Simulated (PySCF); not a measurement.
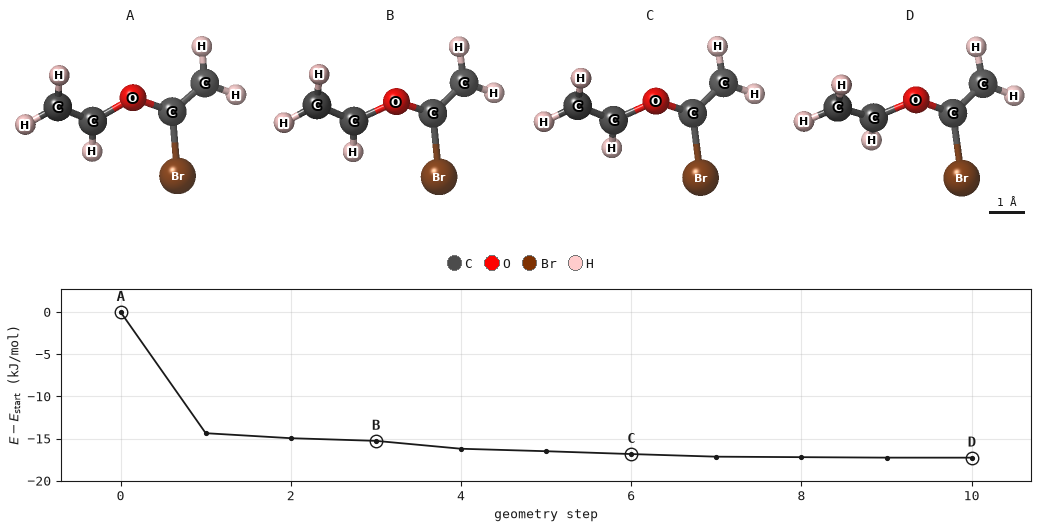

Frames of a relaxation of C₄H₅BrO, marked on the history of the run. Style: ball-and-stick. Shown at a tilt.

The start comes from GFN2-xTB. Its atoms were then displaced at random by about 0.01 Å.

These are results of PySCF 2.14.0, density-fitted response routines, PBE0-D3(BJ)/def2-SVP geometry optimisation, gas phase, not measurements. 

Q: Describe the path.

A: An H atom moves most after the best rigid fit: 0.48 Å. Largest moves by element: H 0.48 Å, Br 0.40 Å, O 0.20 Å, C 0.14 Å. Among the contacts that change: C–O 1.388 → 1.342 Å, C–C 1.295 → 1.331 Å, C–H 1.064 → 1.094 Å, C–O 1.354 → 1.365 Å. Bond angles that change, for instance: C–O–C 123.5° → 120.4°, H–C–H 117.4° → 120.1°, C–C–H 121.2° → 118.7°. Among other motions, groups turn about C–O by about 25°. The energy falls by 17.3 kJ/mol in 10 geometry steps. From step 0 to 3: the O atom moves most (0.20 Å), energy −15.3 kJ/mol. From step 3 to 6: an H atom moves most (0.21 Å), energy −1.56 kJ/mol. From step 6 to 10: an H atom moves most (0.29 Å), energy −0.43 kJ/mol.

```tsv
step	E − E(0), kJ/mol
0	0.00
1	-14.35
2	-14.95
3	-15.26
4	-16.20
5	-16.49
6	-16.83
7	-17.14
8	-17.19
9	-17.25
10	-17.25
```

Cost: the PBE0-D3(BJ)/def2-SVP geometry optimisation behind this (11 atoms in its input) took 2.7 min of wall time on one thread of AMD EPYC, with a peak memory of 0.53 GiB. The host was shared with other jobs, which can slow a run.
